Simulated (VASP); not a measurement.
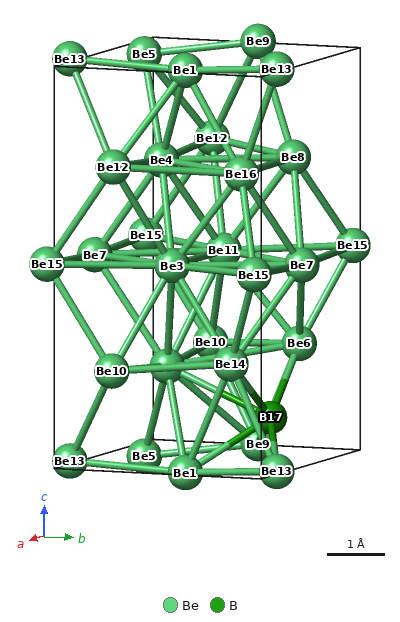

The starting structure (ball-and-stick view of the cell of the calculation, seen slightly off an axis; atoms are numbered from 1 in the order of the input). An atom can appear more than once, as a periodic image.

**Molecular dynamics, with input and output: Be16B (part 1 of 5)**

- system: Be16B (defect cell, 17 atoms in the cell)
- method: Kohn-Sham DFT of a periodic cell, PBE, VASP PAW PBE potentials, recommended, no spin polarisation (VASP 6.6.1)

It belongs to a series of runs on one base structure; here: dynamics from the start.

INCAR:
```
SYSTEM = Be16B
  ALGO = Normal
  EDIFF = 1E-5
  ENCUT = 520
  GGA = PE
  IBRION = 0
  ISIF = 2
  ISMEAR = -1
  ISYM = 0
  LANGEVIN_GAMMA = 50 50
  LASPH = .TRUE.
  LCHARG = .FALSE.
  LREAL = Auto
  LWAVE = .FALSE.
  MDALGO = 3
  NBANDS = 32
  NELM = 100
  NELMIN = 4
  NSW = 40
  POTIM = 1.5
  PREC = Accurate
  RANDOM_SEED = 481185 0 0
  SIGMA = 0.1
  TEBEG = 600.0
  TEEND = 600.0
```

KPOINTS:
```
k-points
0
G
  2 3 2
  0 0 0
```

POSCAR:
```
Be16B
1.0
   -2.2900000000     -3.9663960000      0.0000000000
    3.4350000000     -1.9831980000      0.0000000000
    0.0000000000      0.0000000000      7.1768600000
Be B
16 1
Direct
    0.7464985900      0.5127957700     -0.0149495000
    0.5254770300      0.3192084400      0.2286262000
    0.7759658900      0.4625624100      0.5005491500
    0.5309255000      0.2943620600      0.7411163000
    0.3108661700      0.1057985600     -0.0160700000
    0.2468207800      0.8236307500      0.2779709600
    0.5274280400     -0.0301765100      0.4968971300
    0.2745035100      0.8086376100      0.7424113300
    0.2087096800      0.6068626000      0.0204903600
    0.0238828900      0.2894594100      0.2515976200
    0.2737421400      0.4723262800      0.5024827800
    0.0298865300      0.2992185800      0.7595142200
   -0.1452426600      0.0061630200      0.0085292600
    0.8260782900      0.7704577300      0.2671068000
    0.0257320100     -0.0225545000      0.5095009100
    0.7762555300      0.7965584700      0.7372348300
    0.5315531600      0.8216943000      0.1143813300
```

Machine: 1 thread of Intel Xeon (Granite Rapids), 128 GiB of memory available, shared host.

Command:
```bash
cat potpaw_PBE.64/Be/POTCAR potpaw_PBE.64/B/POTCAR > POTCAR
mpirun -np 1 vasp_std > vasp.out
```

OSZICAR:
```
N       E                     dE             d eps       ncg     rms          rms(c)
DAV:   1     0.404614643349E+02    0.40461E+02   -0.13357E+04   512   0.925E+02
DAV:   2    -0.613902929833E+02   -0.10185E+03   -0.94647E+02   680   0.173E+02
DAV:   3    -0.660419418169E+02   -0.46516E+01   -0.45800E+01   680   0.315E+01
DAV:   4    -0.660877864082E+02   -0.45845E-01   -0.45797E-01   616   0.379E+00
DAV:   5    -0.660882605575E+02   -0.47415E-03   -0.47406E-03   688   0.316E-01    0.671E+00
DAV:   6    -0.635437334337E+02    0.25445E+01   -0.40977E+00   600   0.106E+01    0.292E+00
DAV:   7    -0.634407963833E+02    0.10294E+00   -0.18214E+00   648   0.583E+00    0.165E+00
DAV:   8    -0.633979884719E+02    0.42808E-01   -0.71514E-02   616   0.158E+00    0.811E-01
DAV:   9    -0.633879977409E+02    0.99907E-02   -0.16662E-02   656   0.751E-01    0.102E-01
DAV:  10    -0.633877776654E+02    0.22008E-03   -0.13870E-03   632   0.168E-01    0.435E-02
DAV:  11    -0.633877758754E+02    0.17900E-05   -0.11900E-04   664   0.551E-02    0.123E-02
DAV:  12    -0.633877789645E+02   -0.30892E-05   -0.10112E-05   424   0.139E-02
      1 T=   580. E= -.62112800E+02 F= -.63387779E+02 E0= -.63367517E+02  EK= 0.12750E+01 SP= 0.00E+00 SK= 0.00E+00
       N       E                     dE             d eps       ncg     rms          rms(c)
DAV:   1    -0.633665503340E+02    0.21226E-01   -0.13227E+00   512   0.492E+00    0.318E-01
DAV:   2    -0.633623796587E+02    0.41707E-02   -0.33245E-02   640   0.872E-01    0.150E-01
DAV:   3    -0.633615416500E+02    0.83801E-03   -0.21407E-03   632   0.212E-01    0.681E-02
DAV:   4    -0.633614072373E+02    0.13441E-03   -0.46487E-04   640   0.863E-02    0.163E-02
DAV:   5    -0.633614069012E+02    0.33606E-06   -0.45319E-05   544   0.295E-02
      2 T=   529. E= -.62198829E+02 F= -.63361407E+02 E0= -.63340811E+02  EK= 0.11626E+01 SP= 0.00E+00 SK= 0.00E+00
       N       E                     dE             d eps       ncg     rms          rms(c)
DAV:   1    -0.632955991902E+02    0.65808E-01   -0.19726E-01   512   0.201E+00    0.113E-01
DAV:   2    -0.632956765114E+02   -0.77321E-04   -0.10230E-02   648   0.475E-01    0.571E-02
DAV:   3    -0.632955312509E+02    0.14526E-03   -0.39614E-04   656   0.937E-02    0.186E-02
DAV:   4    -0.632955279016E+02    0.33494E-05   -0.60194E-05   632   0.330E-02
      3 T=   447. E= -.62312869E+02 F= -.63295528E+02 E0= -.63274414E+02  EK= 0.98266E+00 SP= 0.00E+00 SK= 0.00E+00
       N       E                     dE             d eps       ncg     rms          rms(c)
DAV:   1    -0.632061712706E+02    0.89360E-01   -0.15933E-01   512   0.177E+00    0.119E-01
DAV:   2    -0.632058855985E+02    0.28567E-03   -0.74604E-03   640   0.423E-01    0.577E-02
DAV:   3    -0.632057495201E+02    0.13608E-03   -0.56324E-04   632   0.107E-01    0.189E-02
DAV:   4    -0.632057458969E+02    0.36232E-05   -0.58544E-05   616   0.346E-02
      4 T=   373. E= -.62385268E+02 F= -.63205746E+02 E0= -.63183654E+02  EK= 0.82048E+00 SP= 0.00E+00 SK= 0.00E+00
       N       E                     dE             d eps       ncg     rms          rms(c)
DAV:   1    -0.631017283712E+02    0.10402E+00   -0.17063E-01   512   0.187E+00    0.120E-01
DAV:   2    -0.631014582363E+02    0.27013E-03   -0.82516E-03   640   0.433E-01    0.570E-02
DAV:   3    -0.631013308628E+02    0.12737E-03   -0.47769E-04   640   0.102E-01    0.227E-02
DAV:   4    -0.631013217738E+02    0.90890E-05   -0.66834E-05   640   0.353E-02
      5 T=   339. E= -.62357055E+02 F= -.63101322E+02 E0= -.63077231E+02  EK= 0.74427E+00 SP= 0.00E+00 SK= 0.00E+00
       N       E                     dE             d eps       ncg     rms          rms(c)
DAV:   1    -0.629829446882E+02    0.11839E+00   -0.26378E-01   512   0.226E+00    0.149E-01
DAV:   2    -0.629824612376E+02    0.48345E-03   -0.97201E-03   640   0.464E-01    0.750E-02
DAV:   3    -0.629821851082E+02    0.27613E-03   -0.60161E-04   624   0.108E-01    0.193E-02
DAV:   4    -0.629821836699E+02    0.14383E-05   -0.94212E-05   640   0.396E-02
      6 T=   385. E= -.62135604E+02 F= -.62982184E+02 E0= -.62956515E+02  EK= 0.84658E+00 SP= 0.00E+00 SK= 0.00E+00
       N       E                     dE             d eps       ncg     rms          rms(c)
DAV:   1    -0.628425448351E+02    0.13964E+00   -0.20501E-01   512   0.209E+00    0.125E-01
DAV:   2    -0.628424167392E+02    0.12810E-03   -0.10109E-02   640   0.479E-01    0.620E-02
DAV:   3    -0.628422408508E+02    0.17589E-03   -0.53478E-04   632   0.105E-01    0.165E-02
DAV:   4    -0.628422436796E+02   -0.28288E-05   -0.84745E-05   640   0.376E-02
      7 T=   396. E= -.61972980E+02 F= -.62842244E+02 E0= -.62814191E+02  EK= 0.86926E+00 SP= 0.00E+00 SK= 0.00E+00
       N       E                     dE             d eps       ncg     rms          rms(c)
DAV:   1    -0.627143977613E+02    0.12784E+00   -0.21818E-01   520   0.212E+00    0.127E-01
DAV:   2    -0.627141002660E+02    0.29750E-03   -0.10683E-02   640   0.497E-01    0.552E-02
DAV:   3    -0.627140081391E+02    0.92127E-04   -0.55398E-04   648   0.108E-01    0.253E-02
DAV:   4    -0.627139949586E+02    0.13181E-04   -0.55477E-05   640   0.334E-02    0.926E-03
DAV:   5    -0.627139948835E+02    0.75094E-07   -0.63488E-06   384   0.111E-02
      8 T=   393. E= -.61849481E+02 F= -.62713995E+02 E0= -.62683972E+02  EK= 0.86451E+00 SP= 0.00E+00 SK= 0.00E+00
       N       E                     dE             d eps       ncg     rms          rms(c)
DAV:   1    -0.625731719116E+02    0.14082E+00   -0.26958E-01   512   0.231E+00    0.152E-01
DAV:   2    -0.625730366726E+02    0.13524E-03   -0.11730E-02   648   0.507E-01    0.781E-02
DAV:   3    -0.625727941782E+02    0.24249E-03   -0.59191E-04   640   0.110E-01    0.206E-02
DAV:   4    -0.625727934026E+02    0.77562E-06   -0.89819E-05   648   0.385E-02
      9 T=   394. E= -.61707809E+02 F= -.62572793E+02 E0= -.62541419E+02  EK= 0.86498E+00 SP= 0.00E+00 SK= 0.00E+00
       N       E                     dE             d eps       ncg     rms          rms(c)
DAV:   1    -0.624258623360E+02    0.14693E+00   -0.27855E-01   512   0.238E+00    0.144E-01
DAV:   2    -0.624255177620E+02    0.34457E-03   -0.12139E-02   640   0.539E-01    0.729E-02
DAV:   3    -0.624253249080E+02    0.19285E-03   -0.79516E-04   656   0.130E-01    0.272E-02
DAV:   4    -0.624253135259E+02    0.11382E-04   -0.11793E-04   640   0.425E-02    0.930E-03
DAV:   5    -0.624253130726E+02    0.45328E-06   -0.56193E-06   400   0.105E-02
     10 T=   381. E= -.61588364E+02 F= -.62425313E+02 E0= -.62392538E+02  EK= 0.83695E+00 SP= 0.00E+00 SK= 0.00E+00
       N       E                     dE             d eps       ncg     rms          rms(c)
DAV:   1    -0.623227990951E+02    0.10251E+00   -0.21685E-01   512   0.208E+00    0.117E-01
DAV:   2    -0.623227638878E+02    0.35207E-04   -0.82370E-03   648   0.431E-01    0.595E-02
DAV:   3    -0.623226211476E+02    0.14274E-03   -0.39256E-04   632   0.905E-02    0.209E-02
DAV:   4    -0.623226125555E+02    0.85921E-05   -0.56920E-05   640   0.320E-02
     11 T=   350. E= -.61554394E+02 F= -.62322613E+02 E0= -.62289344E+02  EK= 0.76822E+00 SP= 0.00E+00 SK= 0.00E+00
       N       E                     dE             d eps       ncg     rms          rms(c)
DAV:   1    -0.622499273536E+02    0.72694E-01   -0.19038E-01   512   0.194E+00    0.113E-01
DAV:   2    -0.622497598127E+02    0.16754E-03   -0.66144E-03   640   0.396E-01    0.586E-02
DAV:   3    -0.622496122672E+02    0.14755E-03   -0.44119E-04   632   0.941E-02    0.170E-02
DAV:   4    -0.622496094734E+02    0.27938E-05   -0.55702E-05   616   0.312E-02
     12 T=   325. E= -.61536360E+02 F= -.62249609E+02 E0= -.62216233E+02  EK= 0.71325E+00 SP= 0.00E+00 SK= 0.00E+00
       N       E                     dE             d eps       ncg     rms          rms(c)
DAV:   1    -0.622322407293E+02    0.17372E-01   -0.23798E-01   528   0.219E+00    0.116E-01
DAV:   2    -0.622321510408E+02    0.89689E-04   -0.80447E-03   640   0.430E-01    0.594E-02
DAV:   3    -0.622320273248E+02    0.12372E-03   -0.38443E-04   672   0.896E-02    0.227E-02
DAV:   4    -0.622320172944E+02    0.10030E-04   -0.52802E-05   640   0.300E-02    0.688E-03
DAV:   5    -0.622320166726E+02    0.62185E-06   -0.37501E-06   392   0.862E-03
     13 T=   355. E= -.61452115E+02 F= -.62232017E+02 E0= -.62198730E+02  EK= 0.77990E+00 SP= 0.00E+00 SK= 0.00E+00
       N       E                     dE             d eps       ncg     rms          rms(c)
DAV:   1    -0.622898486163E+02   -0.57831E-01   -0.38893E-01   520   0.274E+00    0.181E-01
DAV:   2    -0.622886919540E+02    0.11567E-02   -0.12875E-02   640   0.553E-01    0.849E-02
DAV:   3    -0.622884044168E+02    0.28754E-03   -0.10661E-03   600   0.147E-01    0.251E-02
DAV:   4    -0.622884036694E+02    0.74737E-06   -0.17373E-04   640   0.519E-02    0.100E-02
DAV:   5    -0.622884024573E+02    0.12121E-05   -0.55303E-06   392   0.111E-02
     14 T=   409. E= -.61390171E+02 F= -.62288402E+02 E0= -.62254738E+02  EK= 0.89823E+00 SP= 0.00E+00 SK= 0.00E+00
       N       E                     dE             d eps       ncg     rms          rms(c)
DAV:   1    -0.623431708135E+02   -0.54767E-01   -0.20118E-01   512   0.197E+00    0.125E-01
DAV:   2    -0.623428950006E+02    0.27581E-03   -0.88947E-03   640   0.466E-01    0.622E-02
DAV:   3    -0.623427671627E+02    0.12784E-03   -0.52304E-04   664   0.105E-01    0.255E-02
DAV:   4    -0.623427498909E+02    0.17272E-04   -0.53691E-05   640   0.323E-02    0.780E-03
DAV:   5    -0.623427494670E+02    0.42390E-06   -0.57989E-06   408   0.109E-02
     15 T=   474. E= -.61300764E+02 F= -.62342749E+02 E0= -.62309132E+02  EK= 0.10420E+01 SP= 0.00E+00 SK= 0.00E+00
       N       E                     dE             d eps       ncg     rms          rms(c)
DAV:   1    -0.624449708925E+02   -0.10222E+00   -0.30878E-01   512   0.246E+00    0.157E-01
DAV:   2    -0.624448886144E+02    0.82278E-04   -0.13695E-02   640   0.552E-01    0.854E-02
DAV:   3    -0.624445997568E+02    0.28886E-03   -0.62239E-04   648   0.116E-01    0.288E-02
DAV:   4    -0.624445828840E+02    0.16873E-04   -0.11831E-04   640   0.441E-02    0.750E-03
DAV:   5    -0.624445822130E+02    0.67093E-06   -0.69350E-06   400   0.119E-02
     16 T=   604. E= -.61117472E+02 F= -.62444582E+02 E0= -.62411745E+02  EK= 0.13271E+01 SP= 0.00E+00 SK= 0.00E+00
       N       E                     dE             d eps       ncg     rms          rms(c)
DAV:   1    -0.625215166841E+02   -0.76934E-01   -0.35233E-01   512   0.275E+00    0.170E-01
DAV:   2    -0.625213263969E+02    0.19029E-03   -0.19875E-02   640   0.683E-01    0.835E-02
DAV:   3    -0.625209939598E+02    0.33244E-03   -0.10828E-03   648   0.152E-01    0.247E-02
DAV:   4    -0.625209926214E+02    0.13384E-05   -0.15999E-04   632   0.531E-02    0.102E-02
DAV:   5    -0.625209922465E+02    0.37489E-06   -0.72272E-06   416   0.126E-02
     17 T=   652. E= -.61088646E+02 F= -.62520992E+02 E0= -.62488985E+02  EK= 0.14323E+01 SP= 0.00E+00 SK= 0.00E+00
       N       E                     dE             d eps       ncg     rms          rms(c)
DAV:   1    -0.625745615475E+02   -0.53569E-01   -0.31192E-01   512   0.257E+00    0.155E-01
DAV:   2    -0.625744957379E+02    0.65810E-04   -0.16061E-02   640   0.609E-01    0.802E-02
DAV:   3    -0.625741986956E+02    0.29704E-03   -0.87821E-04   632   0.137E-01    0.211E-02
DAV:   4    -0.625742027536E+02   -0.40580E-05   -0.15112E-04   648   0.486E-02    0.864E-03
DAV:   5    -0.625742023941E+02    0.35953E-06   -0.30359E-06   400   0.809E-03
     18 T=   661. E= -.61122391E+02 F= -.62574202E+02 E0= -.62543141E+02  EK= 0.14518E+01 SP= 0.00E+00 SK= 0.00E+00
       N       E                     dE             d eps       ncg     rms          rms(c)
DAV:   1    -0.625829420536E+02   -0.87393E-02   -0.28317E-01   512   0.246E+00    0.143E-01
DAV:   2    -0.625830987879E+02   -0.15673E-03   -0.15321E-02   640   0.594E-01    0.740E-02
DAV:   3    -0.625828579239E+02    0.24086E-03   -0.62260E-04   656   0.115E-01    0.229E-02
DAV:   4    -0.625828514548E+02    0.64690E-05   -0.86270E-05   640   0.394E-02
     19 T=   711. E= -.61019544E+02 F= -.62582851E+02 E0= -.62552376E+02  EK= 0.15633E+01 SP= 0.00E+00 SK= 0.00E+00
       N       E                     dE             d eps       ncg     rms          rms(c)
DAV:   1    -0.625447108550E+02    0.38147E-01   -0.26868E-01   512   0.244E+00    0.160E-01
DAV:   2    -0.625445553854E+02    0.15547E-03   -0.17810E-02   640   0.653E-01    0.749E-02
DAV:   3    -0.625443343408E+02    0.22104E-03   -0.93620E-04   648   0.140E-01    0.266E-02
DAV:   4    -0.625443278221E+02    0.65187E-05   -0.10544E-04   656   0.470E-02    0.127E-02
DAV:   5    -0.625443269853E+02    0.83682E-06   -0.11968E-05   432   0.148E-02
     20 T=   697. E= -.61011732E+02 F= -.62544327E+02 E0= -.62514483E+02  EK= 0.15326E+01 SP= 0.00E+00 SK= 0.00E+00
       N       E                     dE             d eps       ncg     rms          rms(c)
DAV:   1    -0.625306760309E+02    0.13652E-01   -0.30944E-01   512   0.248E+00    0.176E-01
DAV:   2    -0.625300743017E+02    0.60173E-03   -0.14772E-02   640   0.585E-01    0.787E-02
DAV:   3    -0.625298289722E+02    0.24533E-03   -0.10651E-03   640   0.146E-01    0.278E-02
DAV:   4    -0.625298184154E+02    0.10557E-04   -0.13706E-04   648   0.496E-02    0.113E-02
DAV:   5    -0.625298177390E+02    0.67635E-06   -0.93439E-06   432   0.135E-02
     21 T=   696. E= -.61001134E+02 F= -.62529818E+02 E0= -.62500415E+02  EK= 0.15287E+01 SP= 0.00E+00 SK= 0.00E+00
       N       E                     dE             d eps       ncg     rms          rms(c)
DAV:   1    -0.624948728714E+02    0.34946E-01   -0.25376E-01   512   0.229E+00    0.142E-01
DAV:   2    -0.624947871040E+02    0.85767E-04   -0.12581E-02   648   0.543E-01    0.687E-02
DAV:   3    -0.624946024004E+02    0.18470E-03   -0.73017E-04   640   0.123E-01    0.238E-02
DAV:   4    -0.624945939440E+02    0.84564E-05   -0.90659E-05   632   0.409E-02
     22 T=   666. E= -.61031108E+02 F= -.62494594E+02 E0= -.62465525E+02  EK= 0.14635E+01 SP= 0.00E+00 SK= 0.00E+00
       N       E                     dE             d eps       ncg     rms          rms(c)
DAV:   1    -0.624379502307E+02    0.56652E-01   -0.22558E-01   528   0.217E+00    0.132E-01
DAV:   2    -0.624378869257E+02    0.63305E-04   -0.11940E-02   640   0.532E-01    0.646E-02
DAV:   3    -0.624377378689E+02    0.14906E-03   -0.59117E-04   664   0.110E-01    0.245E-02
DAV:   4    -0.624377259261E+02    0.11943E-04   -0.71019E-05   640   0.357E-02    0.720E-03
DAV:   5    -0.624377260161E+02   -0.89993E-07   -0.61360E-06   400   0.109E-02
     23 T=   613. E= -.61091763E+02 F= -.62437726E+02 E0= -.62408659E+02  EK= 0.13460E+01 SP= 0.00E+00 SK= 0.00E+00
       N       E                     dE             d eps       ncg     rms          rms(c)
DAV:   1    -0.623928610201E+02    0.44865E-01   -0.26530E-01   512   0.233E+00    0.154E-01
DAV:   2    -0.623924333413E+02    0.42768E-03   -0.15132E-02   640   0.602E-01    0.693E-02
DAV:   3    -0.623922604485E+02    0.17289E-03   -0.11440E-03   640   0.150E-01    0.254E-02
DAV:   4    -0.623922555084E+02    0.49401E-05   -0.11975E-04   640   0.508E-02    0.132E-02
DAV:   5    -0.623922541770E+02    0.13314E-05   -0.12879E-05   432   0.169E-02
     24 T=   591. E= -.61093353E+02 F= -.62392254E+02 E0= -.62363646E+02  EK= 0.12989E+01 SP= 0.00E+00 SK= 0.00E+00
       N       E                     dE             d eps       ncg     rms          rms(c)
DAV:   1    -0.623575697163E+02    0.34686E-01   -0.20859E-01   528   0.210E+00    0.130E-01
DAV:   2    -0.623577313987E+02   -0.16168E-03   -0.11229E-02   632   0.504E-01    0.703E-02
DAV:   3    -0.623575121399E+02    0.21926E-03   -0.54152E-04   696   0.106E-01    0.212E-02
DAV:   4    -0.623575044467E+02    0.76932E-05   -0.80948E-05   632   0.373E-02
     25 T=   534. E= -.61183016E+02 F= -.62357504E+02 E0= -.62329498E+02  EK= 0.11745E+01 SP= 0.00E+00 SK= 0.00E+00
```

The PBE dynamics run behind this (17 atoms in its input) took 8.4 min of wall time on one MPI rank of Intel Xeon 6975P-C (Granite Rapids). The machine was shared with other jobs.
